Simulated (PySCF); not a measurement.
**C4H5ClGe: a tour of settings**

Which settings matter for C4H5ClGe (`[Cl][GeH]1[CH]=CC=[CH]1`), and how do bad ones show?

Programs: PySCF 2.14.0, with density-fitted response routines of our own. Each step states its level of theory. These are calculated values for one molecule, in the gas phase or a continuum, unless marked as measured. Atoms count from 0, in the outputs and in this text.

### Step 1. The starting structure

11 atoms, charge 0, multiplicity 1; geometry from: GFN2-xTB.

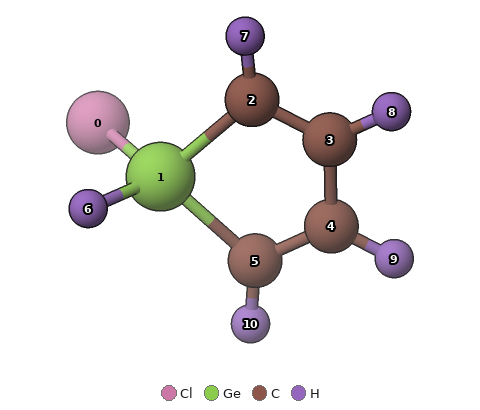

As it starts; chlorine pink, germanium green, carbon brown, hydrogen purple, atoms numbered.

### Step 2. NMR shieldings: PBE0/pcSseg-1

Job settings and geometry (Å):

```
{"job": {"kind": "nmr", "xc": "PBE0", "basis": "pcSseg-1"}, "charge": 0, "multiplicity": 1}
Cl    -1.902792    -2.043284    -1.351796
Ge    -1.008331    -0.980213     0.235877
C     -0.959294     0.968431    -0.050379
C      0.319082     1.337532    -0.160228
C      1.349477     0.304464    -0.048406
C      0.959858    -0.955801     0.157446
H     -1.647610    -1.480367     1.523065
H     -1.776265     1.665376    -0.119271
H      0.632981     2.358874    -0.327392
H      2.385621     0.601318    -0.136648
H      1.652696    -1.773660     0.251769
```

With the program's defaults for keys left out, this is: GIAO PBE0/pcSseg-1 NMR shielding, non-relativistic, gas phase.

On the command line:

```bash
$ OMP_NUM_THREADS=1 python probes_run.py task.json out
```

The driver reads the jobs from task.json and runs them one after another.

The program printed:

```text
coarse grid: 46816 points
cycle   1  E = -2691.6831170117  dE =  1.477e-01  |g| = 9.536e-01  |ddm| = 3.347e+00
cycle   2  E = -2691.6397776455  dE =  4.334e-02  |g| = 1.041e+00  |ddm| = 1.208e+00
cycle   3  E = -2691.7719779169  dE = -1.322e-01  |g| = 7.962e-02  |ddm| = 7.643e-01
cycle   4  E = -2691.7728389002  dE = -8.610e-04  |g| = 3.381e-02  |ddm| = 1.038e-01
cycle   5  E = -2691.7731369464  dE = -2.980e-04  |g| = 9.909e-03  |ddm| = 3.732e-02
cycle   6  E = -2691.7731609990  dE = -2.405e-05  |g| = 1.732e-03  |ddm| = 8.764e-03
cycle   7  E = -2691.7731616943  dE = -6.952e-07  |g| = 2.311e-04  |ddm| = 1.852e-03
final grid: 96480 points
cycle   8  E = -2691.7731248183  dE = -1.499e-08  |g| = 2.761e-04  |ddm| = 1.106e-03
cycle   9  E = -2691.7731247838  dE =  3.452e-08  |g| = 4.530e-04  |ddm| = 6.973e-04
cycle  10  E = -2691.7731248394  dE = -5.562e-08  |g| = 6.001e-05  |ddm| = 4.158e-04
cycle  11  E = -2691.7731248403  dE = -8.740e-10  |g| = 7.784e-06  |ddm| = 5.366e-05
converged SCF energy = -2691.7731248403

GIAO shielding tensors (ppm)
atom      isotropic    diamagn.    paramagn.     s11        s22        s33       span
  0 Cl    1022.871    1147.638    -124.767    968.406   1006.881   1093.325    124.919
  1 Ge    1330.005    2753.170   -1423.164   1223.113   1375.111   1391.792    168.679
  2 C       50.341     258.378    -208.038    -54.808     39.488    166.342    221.149
  3 C       34.900     254.204    -219.305    -84.820     45.228    144.290    229.110
  4 C       34.906     254.201    -219.296    -84.826     45.252    144.291    229.117
  5 C       50.337     258.391    -208.054    -54.817     39.471    166.359    221.176
  6 H       25.612      26.776      -1.163     18.675     20.538     37.623     18.948
  7 H       25.386      30.974      -5.588     23.505     25.103     27.549      4.044
  8 H       24.546      30.577      -6.031     22.337     23.327     27.974      5.638
  9 H       24.547      30.580      -6.033     22.333     23.328     27.980      5.647
 10 H       25.386      30.979      -5.593     23.504     25.101     27.554      4.051
```

Wall time 36 s (1 thread of Arm Neoverse N1, shared host); peak memory 0.7 GiB.

Shifts follow as δ = σ(reference) − σ, with reference shieldings (ppm) from runs at the same level and on the same kind of geometry: 1H TMS 31.72, 13C TMS 186.9, 73Ge GeMe4 1331, 35Cl HCl 950. The references are single molecules in the gas phase. Atoms listed in one row are averaged.

| atoms | environment | σ (ppm) | δ (ppm) |
| --- | --- | --- | --- |
| C3, C4 | alkene CH | 34.9 | 152.0 |
| C2, C5 | alkene CH | 50.3 | 136.6 |
| H8, H9 | hydrogen on an alkene CH | 24.55 | 7.17 |
| H7, H10 | hydrogen on an alkene CH | 25.39 | 6.33 |
| H6 | hydrogen on a germanium bonded to 2 C, Cl, in a 5-membered ring | 25.61 | 6.10 |
| Cl0 | chlorine bonded to Ge | 1023 | -73 |
| Ge1 | germanium bonded to 2 C, Cl, H, in a 5-membered ring | 1330 | 1 |

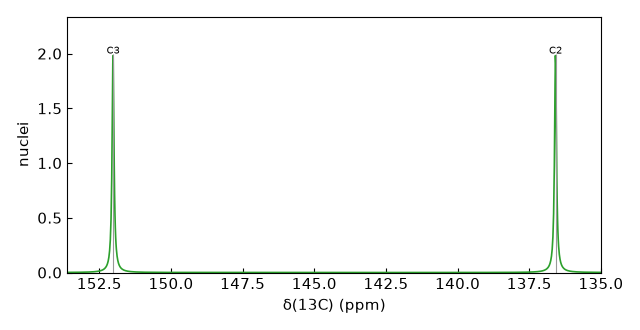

13C lines at the computed shifts, without couplings. Lines are broadened to a width of 0.08 ppm (Lorentzian).

Charges from the same density, by scheme (e):

| atoms | Mulliken | IAO | Hirshfeld | ESP fit |
| --- | --- | --- | --- | --- |
| Cl0 | -0.34 | -0.30 | -0.16 | -0.21 |
| Ge1 | 0.88 | 0.81 | 0.38 | 0.47 |
| C2, C5 | -0.42 | -0.40 | -0.14 | -0.36 |
| C3, C4 | -0.07 | -0.13 | -0.04 | -0.06 |

Mulliken charges:

| atom | value (e) |
| --- | --- |
| Cl0 | -0.34 |
| Ge1 | 0.88 |
| C2 | -0.42 |
| C3 | -0.07 |
| C4 | -0.07 |
| C5 | -0.42 |
| H6 | 0.02 |
| H7 | 0.11 |
| H8 | 0.10 |
| H9 | 0.10 |
| H10 | 0.11 |

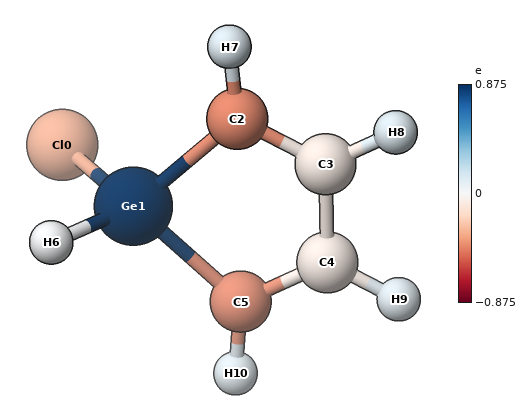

Mulliken charges, as colours on the atoms.

Mayer bond orders: Cl0–Ge1 0.95, Ge1–C2 0.88, C2–C3 1.79, C3–C4 1.07, C4–C5 1.79, C5–Ge1 0.88.

Ring of atoms Ge1, C2, C3, C4, C5: NICS(0) 1.6, NICS(1) -1.1, NICS(1)zz 4.1 ppm (means of both faces).

The fields below are evaluated on a grid from the run's orbitals.

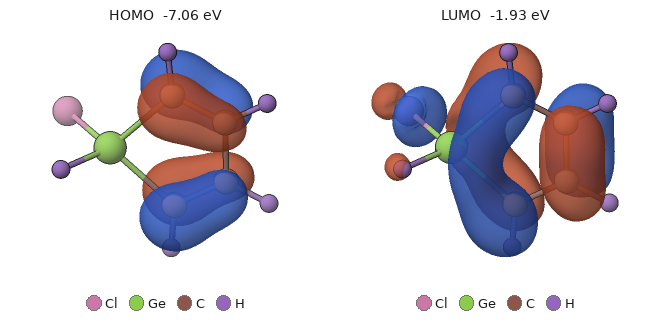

PBE0/pcSseg-1 orbitals near the gap, drawn at the value that encloses 70 % of each; the two colours are the two signs.

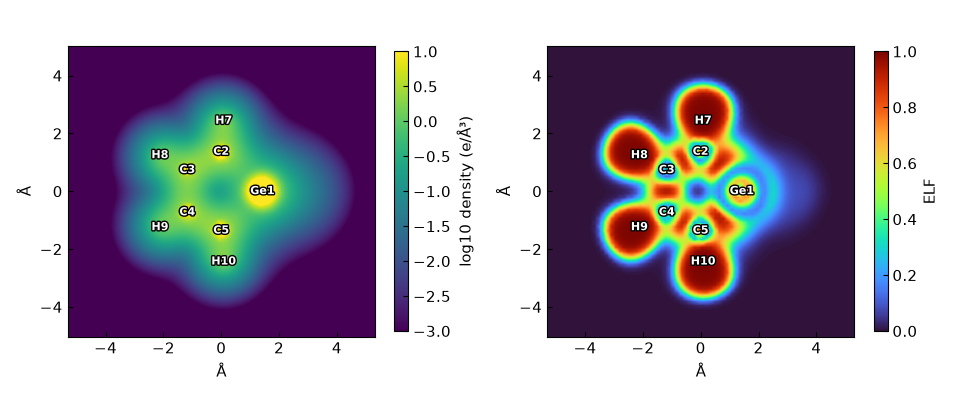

Density (left) and ELF (right) in a plane through or near 9 of the atoms.

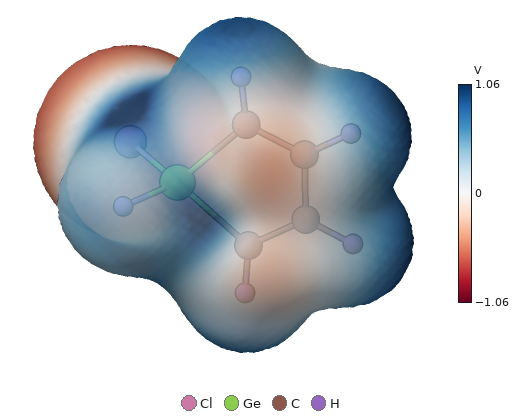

The potential that a unit positive charge feels on the 0.002 e/bohr³ surface, from -0.70 V near Cl0 to 1.06 V near Ge1.

### Step 3. TDDFT and polarisability: PBE0/def2-SVPD

Same as in step 2 but for these lines:

```diff
@@ -1,2 +1,2 @@
-{"job": {"kind": "nmr", "xc": "PBE0", "basis": "pcSseg-1"}, "charge": 0, "multiplicity": 1}
+{"job": {"kind": "uv", "xc": "PBE0", "basis": "def2-SVPD", "nstates": 6, "ntriplets": 2}, "charge": 0, "multiplicity": 1}
 Cl    -1.902792    -2.043284    -1.351796
```

Level: TDDFT PBE0/def2-SVPD, vertical, gas phase, core orbitals frozen in the response.

The program printed:

```text
coarse grid: 46816 points
cycle   1  E = -2691.4709015053  dE =  1.608e-01  |g| = 5.464e-01  |ddm| = 6.307e+00
cycle   2  E = -2691.4472683533  dE =  2.363e-02  |g| = 6.610e-01  |ddm| = 2.020e+00
cycle   3  E = -2691.5291919140  dE = -8.192e-02  |g| = 2.508e-02  |ddm| = 1.150e+00
cycle   4  E = -2691.5292685563  dE = -7.664e-05  |g| = 1.996e-02  |ddm| = 1.200e-01
cycle   5  E = -2691.5293676075  dE = -9.905e-05  |g| = 7.718e-03  |ddm| = 5.042e-02
cycle   6  E = -2691.5293828464  dE = -1.524e-05  |g| = 1.083e-03  |ddm| = 1.503e-02
cycle   7  E = -2691.5293831377  dE = -2.914e-07  |g| = 3.483e-04  |ddm| = 2.813e-03
final grid: 96480 points
cycle   8  E = -2691.5293578561  dE = -1.188e-08  |g| = 4.525e-04  |ddm| = 8.031e-03
cycle   9  E = -2691.5293578022  dE =  5.389e-08  |g| = 6.440e-04  |ddm| = 1.931e-03
cycle  10  E = -2691.5293579115  dE = -1.093e-07  |g| = 8.300e-05  |ddm| = 1.135e-03
cycle  11  E = -2691.5293579134  dE = -1.882e-09  |g| = 8.026e-06  |ddm| = 1.656e-04
cycle  12  E = -2691.5293579134  dE = -2.001e-11  |g| = 2.605e-06  |ddm| = 2.753e-05
converged SCF energy = -2691.5293579134

Static polarisability (au): isotropic 84.630, principal 67.276 81.686 104.927

Singlet excitations
state   eV       nm        f      main configurations
  1   4.1642    297.7   0.03618   H->L 0.97
  2   4.9637    249.8   0.00528   H-1->L 0.96
  3   5.4612    227.0   0.00108   H-2->L 0.97
  4   6.3219    196.1   0.00317   H->L+1 0.97
  5   6.5075    190.5   0.01321   H->L+2 0.75, H-3->L 0.21
  6   6.6149    187.4   0.01406   H-5->L 0.68, H-3->L 0.20

Triplet excitations (Tamm-Dancoff, eV): 2.5552 4.5321
```

Run time: 44 s. Hardware: 1 thread of Arm Neoverse N1, shared host; peak memory 0.79 GiB.

The orbitals next to the gap, with their largest atomic shares:

| orbital | eV | atoms |
| --- | --- | --- |
| HOMO−3 | -9.64 | C4 22 %, C3 22 %, Cl0 14 % |
| HOMO−2 | -8.67 | Cl0 53 %, Ge1 16 %, H6 12 % |
| HOMO−1 | -8.38 | Cl0 32 %, C5 18 %, C2 18 % |
| HOMO | -7.06 | C2 26 %, C5 26 %, C3 18 % |
| LUMO | -1.95 | C2 18 %, C5 18 %, C3 18 % |
| LUMO+1 | 0.38 | Ge1 28 %, H6 22 %, Cl0 22 % |
| LUMO+2 | 0.70 | Ge1 38 %, H6 16 %, Cl0 13 % |

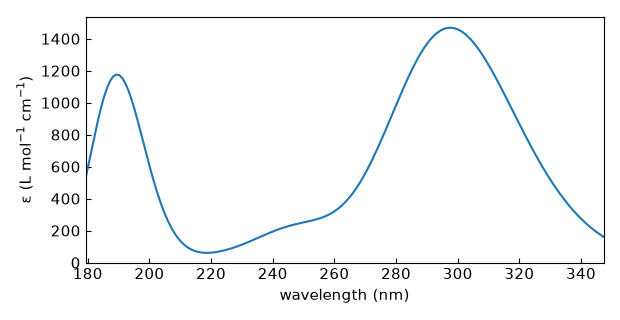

Absorption spectrum: each of the 6 states is a Gaussian band of 0.4 eV half-width at 1/e. Beyond the last state computed it falls off for lack of states.

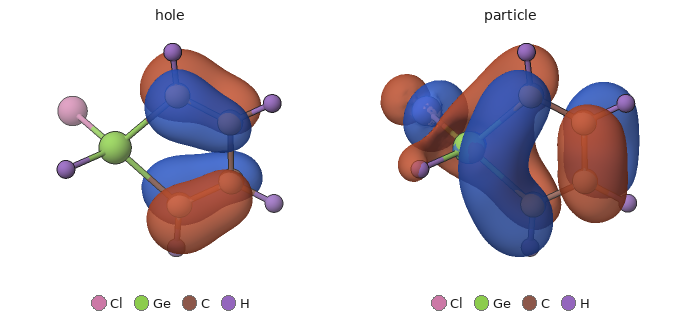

Leading natural transition orbitals of singlet state 1: the electron leaves the hole (left) for the particle orbital (right).

Further results of this job:

| property | computed |
| --- | --- |
| dipole moment (D) | 2.13 |
| polarisability (Å³) | 12.54 |
| HOMO–LUMO gap (eV) | 5.11 |
| −ε(HOMO) (eV) | 7.06 |

(Part 1 of 2 ends here.)
